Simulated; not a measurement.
# Simulated STM of V(110)-(2x2)-As, longbridge site, part 3 of 3

Aim: Tersoff-Hamann images and vacuum spectra of V(110)-(2x2)-As, longbridge site.

Plane-wave DFT, r2SCAN, built-in PAW (the session's first sound run).

So far, work function, upper face (eV): step 2 (relaxing the slab) 5.30; step 3 (band densities for the images) 5.30.

**4. Another functional: hamiltonian.xc = "lda"**

This step: plane-wave DFT, LDA, built-in PAW; Tersoff-Hamann images, but for the change named below.

The geometry is kept and the functional is LDA; other changes against the main runs: but for the change named below files and cutoff 500 → 420.

input.yaml reads:

```yaml
crystal:
  lattice:
    - [5.2307934389, 0.0, 0.0]
    - [1.743597813, 4.9316393488, 0.0]
    - [0.0, 0.0, 25.7332385286]
  atoms:
    - { symbol: V, position: [0.0, 0.0, 0.3303120977] }
    - { symbol: V, position: [0.0, 0.5, 0.3303120977] }
    - { symbol: V, position: [0.5, 0.0, 0.3303120977] }
    - { symbol: V, position: [0.5, 0.5, 0.3303120977] }
    - { symbol: V, position: [0.25, 0.25, 0.4132966967] }
    - { symbol: V, position: [0.25, 0.75, 0.4132966967] }
    - { symbol: V, position: [0.75, 0.25, 0.4132966967] }
    - { symbol: V, position: [0.75, 0.75, 0.4132966967] }
    - { symbol: V, position: [0.0, 0.0, 0.4929543745] }
    - { symbol: V, position: [0.0, 0.5, 0.4937758185] }
    - { symbol: V, position: [0.5, 0.0, 0.4937758185] }
    - { symbol: V, position: [0.5, 0.5, 0.4919024081] }
    - { symbol: V, position: [0.2406507195, 0.2406507195, 0.5734283765] }
    - { symbol: V, position: [0.2630436731, 0.7369563269, 0.5689304957] }
    - { symbol: V, position: [0.7369563269, 0.2630436731, 0.5689304957] }
    - { symbol: V, position: [0.7593492805, 0.7593492805, 0.5734283765] }
    - { symbol: As, position: [0.0, 0.0, 0.6396416885] }
kpoints:
  mp_grid: { grid: [12, 12, 1] }
hamiltonian:
  xc: lda
scf:
  occupations: { method: fermi_dirac, width: 0.05 }
  convergence: { dr2_threshold: 1.0e-09 }
  n_extra_bands: 33
efield:
  axis: 3
  dipole_correction: true
  ramp_position: 0.97
  ramp_width: 0.06
output:
  band_densities: [{ e_range: [-0.7, 0] }, { e_range: [0, 0.7] }]
  write_potential: true
  write_density: true
  volumetric_format: npy
```

Command:

```console
$ dft run input.yaml --threads 4 --pin off --max-ram 12288MiB --backend cpu --events-out ev --progress --plain --runs-dir out
```

Numbers of over 12 decimals in the logs are rounded to 6 here.

Output:

```text
[...]
Crystal: 17 atoms, lattice volume = 663.825 Å³
Basis set: ecut = 420 eV, 12971 PW (Γ)
Bands: 145, of which v1, the nominal top of the filled ones, is band 112 counted from 1 (111 counted from 0)
Symmetry: 4 space group operations
[...]
k-points: 43 of 144
[...]
SCF iter   1: F=—  HF=-50533.217859 eV  |F-HF|=—  |Δ(HF+E_count)|=         —  Δρ=8.07e-3  dr2=2.92e0  ethr=1.77e-3  p=-0.049 e·Å  D=-1.34e-2 V/Å  ΔV_dip=0.34 eV  dr2_dipole=5.45e-2  V_vac-E_F(+/−)=5.51/5.16 eV  ⟨swp⟩=9.6  Hψ=30268  notcnv=0  defer=86
[...]
SCF iter  11: F=-50533.118915 eV  HF=-50533.118915 eV  |F-HF|=6.55e-11  |Δ(HF+E_count)|=   1.94e-9  Δρ=1.62e-7  dr2=1.90e-10  ethr=1.00e-12  p=-0.047 e·Å  D=-1.29e-2 V/Å  ΔV_dip=0.33 eV  dr2_dipole=8.97e-12  V_vac-E_F(+/−)=5.38/5.05 eV  ⟨swp⟩=12.6  Hψ=21217  notcnv=0
SCF 1 converged in 11 iterations: F = -50533.118915 eV  dr2 = 1.90e-10
[...]
SCF converged after 11 iterations
Free energy (F): -50533.118915 eV
[...]
Internal energy: -50532.895258 eV  (E = F + TS)
E sigma→0 (E₀):  -50533.007087 eV
Entropy (-TS):   -0.223657 eV (-13.156 meV/atom)
Fermi energy:    2.340254 eV
Dipole field:    D = -0.012881 V/Å  (p = -0.047254 e·Å, saw-weighted, corrected)
Work function:   Φ+ = 5.3778 eV   Φ− = 5.0463 eV
[...]
--- Band table (eV; the first three rows and the last of 43) ---
  k-point 0: bands = [... 108 lower, 2.5170, 2.6273, 2.6895, 2.7339, 2.7412, 2.7980, 3.0493, 3.4731, ... 29 higher]
  k-point 1: bands = [... 108 lower, 2.4521, 2.6245, 2.6279, 2.6826, 2.7235, 2.8455, 2.9855, 3.3335, ... 29 higher]
  k-point 2: bands = [... 108 lower, 2.3359, 2.4514, 2.5361, 2.5847, 2.7202, 2.7778, 2.9750, 3.0627, ... 29 higher]
  k-point 42: bands = [... 108 lower, 2.2711, 2.4140, 2.4720, 2.5380, 2.5654, 2.5700, 2.6092, 2.6555, ... 29 higher]
--- Band densities, each state counted as filled ---
  window                                       electrons  max residual (eV)  cut levels
  e_range: [-0.7, 0]                           22.916667             4.6e-6           0
  e_range: [0, 0.7]                            13.486111             2.9e-4           0
```

Elapsed: 2.2 min, on 4 threads of Intel Xeon Platinum 8488C (Sapphire Rapids), shared host; peak memory 5.2 GiB; 8.6 min of CPU time.

This step gave:

```
energy at zero smearing        : -50533.0071 eV
work function, upper face      : 5.378 eV
work function, lower face      : 5.046 eV
dipole along the normal        : -0.04725 e·Å
decay constant at -0.7 V       : 1.318 Å⁻¹
decay constant at +0.7 V       : 1.257 Å⁻¹
step between the vacuum levels : 0.3315 eV
```

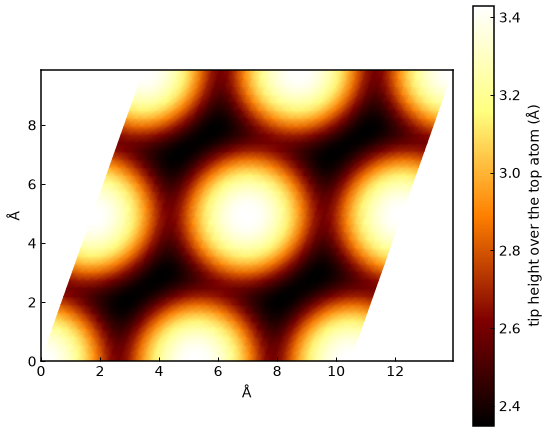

Tip height over the top atom over a1 and a2. Constant current at the density 3.975e-05 e/Å^3, sample bias -0.7 V. The cell is repeated, with its origin at the lower left corner.

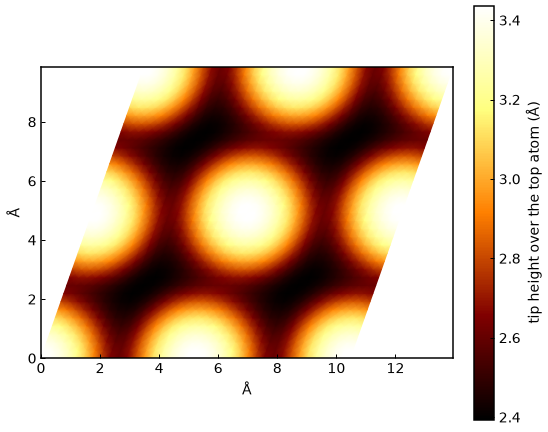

Tip height over the top atom over a1 and a2. Constant current at the density 3.288e-05 e/Å^3, sample bias +0.7 V. The cell is repeated, with its origin at the lower left corner.

The work function comes to 5.38 eV, +0.08 eV from the first level.

**5. Another functional: hamiltonian.xc = "rpbe"**

This step: plane-wave DFT, RPBE, built-in PAW; Tersoff-Hamann images, but for the change named below.

The geometry is kept and the functional is RPBE; other changes against the main runs: but for the change named below files and cutoff 500 → 420.

input.yaml: that of step 4 with these lines changed.

```diff
@@ -26,3 +26,3 @@
 hamiltonian:
-  xc: lda
+  xc: rpbe
 scf:
```

Output:

```text
[...]
Crystal: 17 atoms, lattice volume = 663.825 Å³
Basis set: ecut = 420 eV, 12971 PW (Γ)
Bands: 145, of which v1, the nominal top of the filled ones, is band 112 counted from 1 (111 counted from 0)
Symmetry: 4 space group operations
[...]
k-points: 43 of 144
[...]
SCF iter   1: F=—  HF=-51525.880466 eV  |F-HF|=—  |Δ(HF+E_count)|=         —  Δρ=7.55e-3  dr2=2.84e0  ethr=1.77e-3  p=-0.049 e·Å  D=-1.34e-2 V/Å  ΔV_dip=0.34 eV  dr2_dipole=9.65e-2  V_vac-E_F(+/−)=5.08/4.74 eV  ⟨swp⟩=9.0  Hψ=26857  notcnv=0  defer=145
[...]
SCF iter  12: F=-51525.794903 eV  HF=-51525.794903 eV  |F-HF|=4.37e-11  |Δ(HF+E_count)|=   2.68e-9  Δρ=1.78e-7  dr2=2.73e-10  ethr=1.00e-12  p=-0.048 e·Å  D=-1.31e-2 V/Å  ΔV_dip=0.34 eV  dr2_dipole=1.92e-12  V_vac-E_F(+/−)=5.05/4.71 eV  ⟨swp⟩=13.2  Hψ=22441  notcnv=0
SCF 1 converged in 12 iterations: F = -51525.794903 eV  dr2 = 2.73e-10
[...]
SCF converged after 12 iterations
Free energy (F): -51525.794903 eV
[...]
Internal energy: -51525.573736 eV  (E = F + TS)
E sigma→0 (E₀):  -51525.684319 eV
Entropy (-TS):   -0.221166 eV (-13.010 meV/atom)
Fermi energy:    2.715208 eV
Dipole field:    D = -0.013098 V/Å  (p = -0.048049 e·Å, saw-weighted, corrected)
Work function:   Φ+ = 5.0510 eV   Φ− = 4.7139 eV
[...]
--- Band table (eV; the first three rows and the last of 43) ---
  k-point 0: bands = [... 108 lower, 2.9099, 3.0317, 3.0574, 3.0755, 3.1382, 3.1836, 3.3853, 3.7878, ... 29 higher]
  k-point 1: bands = [... 108 lower, 2.8431, 2.9808, 3.0275, 3.0335, 3.1232, 3.2264, 3.3353, 3.6564, ... 29 higher]
  k-point 2: bands = [... 108 lower, 2.7198, 2.8045, 2.8972, 2.9860, 3.0691, 3.1769, 3.3428, 3.4090, ... 29 higher]
  k-point 42: bands = [... 108 lower, 2.6524, 2.7939, 2.8600, 2.9293, 2.9633, 2.9685, 3.0034, 3.0549, ... 29 higher]
--- Band densities, each state counted as filled ---
  window                                       electrons  max residual (eV)  cut levels
  e_range: [-0.7, 0]                           22.986111             4.4e-6           0
  e_range: [0, 0.7]                            13.444444             4.3e-4           0
```

The job ended after 2.3 min (4 threads; peak memory 5.2 GiB; 9 min of CPU time).

Numbers from this step:

```yaml
energy_at_zero_smearing: -51525.6843 eV
work_function_upper_face: 5.051 eV
work_function_lower_face: 4.714 eV
dipole_along_the_normal: -0.04805 e·Å
decay_constant_at_minus_0p7_v: 1.277 Å⁻¹
decay_constant_at_plus_0p7_v: 1.206 Å⁻¹
step_between_the_vacuum_levels: 0.3370 eV
```

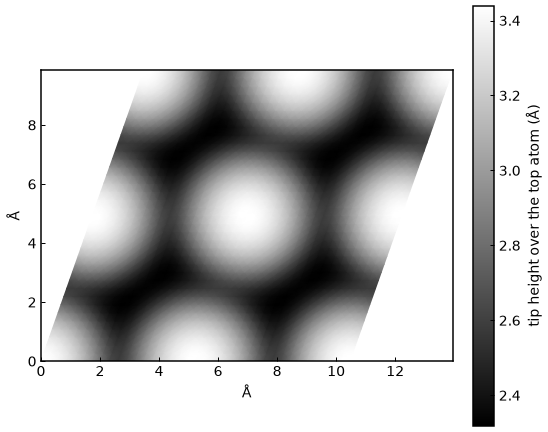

Tip height over the top atom over a1 and a2. Constant current at the density 4.488e-05 e/Å^3, sample bias -0.7 V. The cell is repeated, with its origin at the lower left corner.

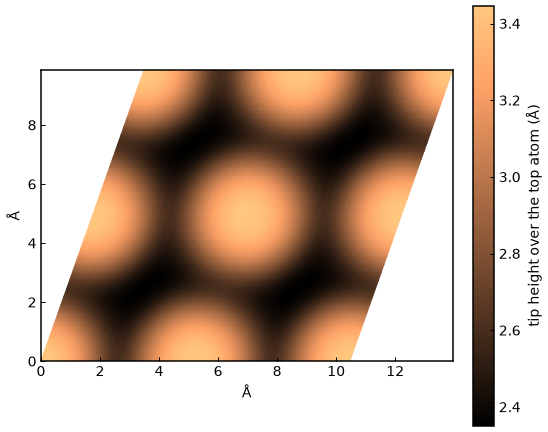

Tip height over the top atom over a1 and a2. Constant current at the density 3.906e-05 e/Å^3, sample bias +0.7 V. The cell is repeated, with its origin at the lower left corner.

The work function comes to 5.05 eV, -0.25 eV from the first level.

**6. The same run with other settings**

This step: plane-wave DFT, r2SCAN, built-in PAW; Tersoff-Hamann images.

A run with a changed input: it repeats the earlier run that gave the images with kpoints.mp_grid.grid from [12, 12, 1] to [3, 3, 1]; its output block differs too.

input.yaml: that of step 5 with these lines changed.

```diff
@@ -24,5 +24,5 @@
 kpoints:
-  mp_grid: { grid: [12, 12, 1] }
+  mp_grid: { grid: [3, 3, 1] }
 hamiltonian:
-  xc: rpbe
+  xc: r2scan
 scf:
```

Output:

```text
[...]
Crystal: 17 atoms, lattice volume = 663.825 Å³
Basis set: ecut = 500 eV, 16809 PW (Γ), exchange–correlation on 160×160×768 points (64 copies of the dense FFT grid, shifted against one another)
Bands: 145, of which v1, the nominal top of the filled ones, is band 112 counted from 1 (111 counted from 0)
Symmetry: 4 space group operations
[...]
k-points: 4 of 9
[...]
SCF iter   1: F=—  HF=-51530.783100 eV  |F-HF|=—  |Δ(HF+E_count)|=         —  Δρ=1.36e-2  dr2=3.71e0  dr2_τ=3.35e-1  ethr=1.77e-3  p=-0.049 e·Å  D=-1.34e-2 V/Å  ΔV_dip=0.34 eV  dr2_dipole=6.33e-2  V_vac-E_F(+/−)=5.13/4.79 eV  ⟨swp⟩=10.2  Hψ=2753  notcnv=0  defer=9
[...]
SCF iter  14: F=-51531.037400 eV  HF=-51531.037400 eV  |F-HF|=1.08e-9  |Δ(HF+E_count)|=   6.24e-9  Δρ=2.90e-7  dr2=5.10e-10  dr2_τ=2.34e-11  ethr=1.00e-12  p=-0.047 e·Å  D=-1.28e-2 V/Å  ΔV_dip=0.33 eV  dr2_dipole=1.35e-11  V_vac-E_F(+/−)=5.28/4.95 eV  ⟨swp⟩=13.0  Hψ=2111  notcnv=0
SCF 1 converged in 14 iterations: F = -51531.037400 eV  dr2 = 5.10e-10
[...]
SCF converged after 14 iterations
Free energy (F): -51531.037400 eV
[...]
Internal energy: -51530.789006 eV  (E = F + TS)
E sigma→0 (E₀):  -51530.913203 eV
Entropy (-TS):   -0.248394 eV (-14.611 meV/atom)
Fermi energy:    2.504105 eV
Dipole field:    D = -0.012841 V/Å  (p = -0.047107 e·Å, saw-weighted, corrected)
Work function:   Φ+ = 5.2770 eV   Φ− = 4.9466 eV
[...]
--- Band table (eV) ---
  k-point 0: bands = [... 108 lower, 2.7351, 2.8426, 2.8619, 2.8761, 2.9842, 3.0171, 3.1640, 3.5473, ... 29 higher]
  k-point 1: bands = [... 108 lower, 2.2951, 2.3059, 2.3783, 2.4218, 2.4912, 2.5254, 2.5966, 2.6792, ... 29 higher]
  k-point 2: bands = [... 108 lower, 2.4616, 2.5517, 2.5860, 2.5971, 2.6691, 2.6841, 2.8294, 2.9015, ... 29 higher]
  k-point 3: bands = [... 108 lower, 2.1493, 2.2105, 2.2369, 2.3040, 2.5081, 2.5222, 2.6011, 2.6658, ... 29 higher]
--- Band densities, each state counted as filled ---
  window                                       electrons  max residual (eV)  cut levels
  e_range: [-0.7, 0]                           22.888889             2.1e-6           0
  e_range: [0, 0.7]                            12.666667             3.7e-4           0
```

The job ended after 27 s (4 threads; peak memory 3.2 GiB; 97 s of CPU time).

```
                                    quantity  this run  earlier run  difference
              work function, upper face (eV)     5.277        5.302      -0.025
              work function, lower face (eV)     4.947        4.965      -0.018
               dipole along the normal (e·Å)  -0.04711     -0.04807      9.6e-4
              decay constant at -0.7 V (Å⁻¹)     1.333        1.337     -0.0042
corrugation at -0.7 V, setpoint from 3 Å (Å)    0.9553        1.055      -0.100
              decay constant at +0.7 V (Å⁻¹)     1.251        1.269      -0.019
corrugation at +0.7 V, setpoint from 3 Å (Å)     1.305        1.048        0.26
```

What moves beyond 0.01 in its unit (for the dipole 0.5 % and 5e-5 e·Å, for corrugations under 0.1 Å a tenth of their size): corrugation at +0.7 V, setpoint from 3 Å (+0.257 Å), corrugation at -0.7 V, setpoint from 3 Å (-0.0998 Å), dipole along the normal (+0.000964 e·Å), work function, upper face (-0.0248 eV) and decay constant at +0.7 V (-0.0186 Å⁻¹), among others.

The change shows in the results, which are not taken further.

**7. Varying the input: crystal.symmetry = {"detect": false}**

Another changed input: it repeats the earlier run that gave the images with crystal.symmetry to detect: false; its output block differs too.

input.yaml: that of step 6 with these lines changed.

```diff
@@ -23,4 +23,5 @@
     - { symbol: As, position: [0.0, 0.0, 0.6396416885] }
+  symmetry: { detect: false }
 kpoints:
-  mp_grid: { grid: [3, 3, 1] }
+  mp_grid: { grid: [12, 12, 1] }
 hamiltonian:
```

Output:

```text
[...]
Crystal: 17 atoms, lattice volume = 663.825 Å³
Basis set: ecut = 500 eV, 16809 PW (Γ), exchange–correlation on 160×160×768 points (64 copies of the dense FFT grid, shifted against one another)
Bands: 145, of which v1, the nominal top of the filled ones, is band 112 counted from 1 (111 counted from 0)
Symmetry: 1 space group operations
k-points: 74 of 144 (time reversal used)
[...]
SCF iter   1: F=—  HF=-51530.947497 eV  |F-HF|=—  |Δ(HF+E_count)|=         —  Δρ=1.34e-2  dr2=3.48e0  dr2_τ=3.34e-1  ethr=1.77e-3  p=-0.049 e·Å  D=-1.34e-2 V/Å  ΔV_dip=0.34 eV  dr2_dipole=2.28e-2  V_vac-E_F(+/−)=5.12/4.78 eV  ⟨swp⟩=8.9  Hψ=46390  notcnv=0  defer=331
[...]
SCF iter  12: F=-51531.212285 eV  HF=-51531.212285 eV  |F-HF|=1.65e-9  |Δ(HF+E_count)|=   3.99e-9  Δρ=2.74e-7  dr2=6.84e-10  dr2_τ=2.99e-11  ethr=1.00e-12  p=-0.048 e·Å  D=-1.31e-2 V/Å  ΔV_dip=0.34 eV  dr2_dipole=5.41e-11  V_vac-E_F(+/−)=5.30/4.96 eV  ⟨swp⟩=13.4  Hψ=42231  notcnv=0
SCF 1 converged in 12 iterations: F = -51531.212285 eV  dr2 = 6.84e-10
[...]
SCF converged after 12 iterations
Free energy (F): -51531.212285 eV
[...]
Internal energy: -51531.007621 eV  (E = F + TS)
E sigma→0 (E₀):  -51531.109953 eV
Entropy (-TS):   -0.204664 eV (-12.039 meV/atom)
Fermi energy:    2.493010 eV
Dipole field:    D = -0.013104 V/Å  (p = -0.048071 e·Å, saw-weighted, corrected)
Work function:   Φ+ = 5.3018 eV   Φ− = 4.9646 eV
[...]
--- Band table (eV; the first three rows and the last of 74) ---
  k-point 0: bands = [... 108 lower, 2.7214, 2.8230, 2.8465, 2.8675, 2.9727, 2.9984, 3.1457, 3.5334, ... 29 higher]
  k-point 1: bands = [... 108 lower, 2.6506, 2.7412, 2.8033, 2.8651, 2.9445, 3.0284, 3.1247, 3.4083, ... 29 higher]
  k-point 2: bands = [... 108 lower, 2.5138, 2.5595, 2.6719, 2.8022, 2.8429, 3.0107, 3.1154, 3.2017, ... 29 higher]
  k-point 73: bands = [... 108 lower, 2.4338, 2.5868, 2.6626, 2.7482, 2.8055, 2.8076, 2.8347, 2.8937, ... 29 higher]
--- Band densities, each state counted as filled ---
  window                                       electrons  max residual (eV)  cut levels
  e_range: [-0.7, 0]                           21.833333             3.9e-6           0
  e_range: [0, 0.7]                            12.944444             4.3e-4           0
```

The job ended after 6.2 min (4 threads; peak memory 10 GiB).

This step gave:

| Quantity | Value |
| --- | --- |
| energy at zero smearing | -51531.1100 eV |
| work function, upper face | 5.302 eV |
| work function, lower face | 4.965 eV |
| dipole along the normal | -0.04807 e·Å |
| decay constant at -0.7 V | 1.337 Å⁻¹ |
| decay constant at +0.7 V | 1.269 Å⁻¹ |
| step between the vacuum levels | 0.3372 eV |

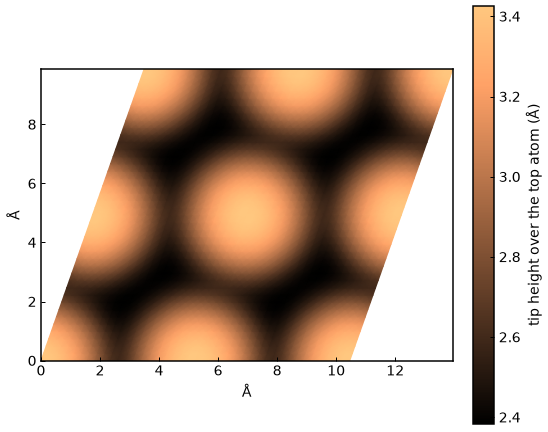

Tip height over the top atom over a1 and a2. Constant current at the density 2.917e-05 e/Å^3, sample bias -0.7 V. The cell is repeated, with its origin at the lower left corner.

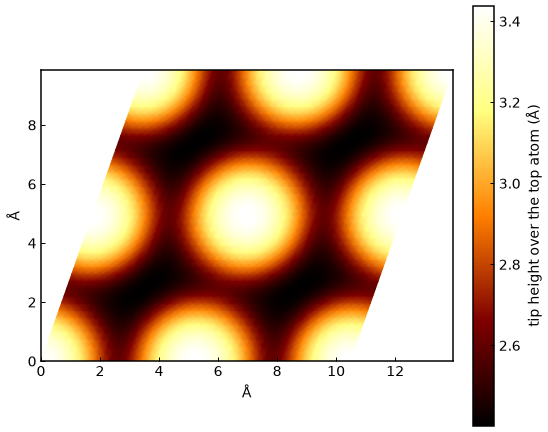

Tip height over the top atom over a1 and a2. Constant current at the density 2.568e-05 e/Å^3, sample bias +0.7 V. The cell is repeated, with its origin at the lower left corner.

| quantity | this run | earlier run | difference |
| --- | --- | --- | --- |
| work function, upper face (eV) | 5.302 | 5.302 | 2.1e-6 |
| work function, lower face (eV) | 4.965 | 4.965 | -1.1e-6 |
| dipole along the normal (e·Å) | -0.04807 | -0.04807 | -4.5e-7 |
| decay constant at -0.7 V (Å⁻¹) | 1.337 | 1.337 | 1.6e-7 |
| corrugation at -0.7 V, setpoint from 3 Å (Å) | 1.055 | 1.055 | -2.3e-8 |
| decay constant at +0.7 V (Å⁻¹) | 1.269 | 1.269 | 1.4e-5 |
| corrugation at +0.7 V, setpoint from 3 Å (Å) | 1.048 | 1.048 | 1.1e-5 |

Nothing in the table moves by 0.01 in its unit (for the dipole 0.5 % and 5e-5 e·Å).

**8. Results**

```json
{
  "work function": "5.30 eV",
  "filled states, sample bias -0.2 V, setpoint the mean density at 3 Å": "corrugation 1.1 Å, highest over As",
  "filled states, sample bias -0.2 V, setpoint the mean density at 5 Å": "corrugation 0.62 Å, highest over As",
  "filled states, sample bias -0.7 V, setpoint the mean density at 3 Å": "corrugation 1.1 Å, highest over As",
  "filled states, sample bias -0.7 V, setpoint the mean density at 5 Å": "corrugation 0.59 Å, highest over As",
  "filled states, sample bias -1.5 V, setpoint the mean density at 3 Å": "corrugation 1.1 Å, highest over As",
  "filled states, sample bias -1.5 V, setpoint the mean density at 5 Å": "corrugation 0.59 Å, highest over As",
  "empty states, sample bias +0.2 V, setpoint the mean density at 3 Å": "corrugation 1.3 Å, highest over As",
  "empty states, sample bias +0.2 V, setpoint the mean density at 5 Å": "corrugation 0.60 Å, highest over As",
  "empty states, sample bias +0.7 V, setpoint the mean density at 3 Å": "corrugation 1.0 Å, highest over As",
  "empty states, sample bias +0.7 V, setpoint the mean density at 5 Å": "corrugation 0.52 Å, highest over As",
  "empty states, sample bias +1.5 V, setpoint the mean density at 3 Å": "corrugation 1.2 Å, highest over As",
  "empty states, sample bias +1.5 V, setpoint the mean density at 5 Å": "corrugation 0.66 Å, highest over As"
}
```

The bright spots lie over As in the filled states and over As in the empty states, with corrugations from 0.52 to 1.3 Å. Between 3 and 5 Å the density falls as exp(−2κz) with κ from 1.23 to 1.37 Å⁻¹, so the current drops by a factor of 12 to 16 per ångström. The Tersoff-Hamann model takes an s-wave tip and leaves out forces between tip and sample. The in-plane cell was held at the value typed in, not relaxed. The main runs have no spin polarisation; a magnetic state could lie lower and would change these results. Spin-orbit coupling is left out.

[Logs are printed without paths, hosts, clocks, repeated set-up lines and the standing remarks that a program may print on its own settings, such as how far it seeks lower states.]

[Hosts, paths, dates, database ids (printed as entryN), source tags and the programs' standing remarks are cut or masked in the printed files.]
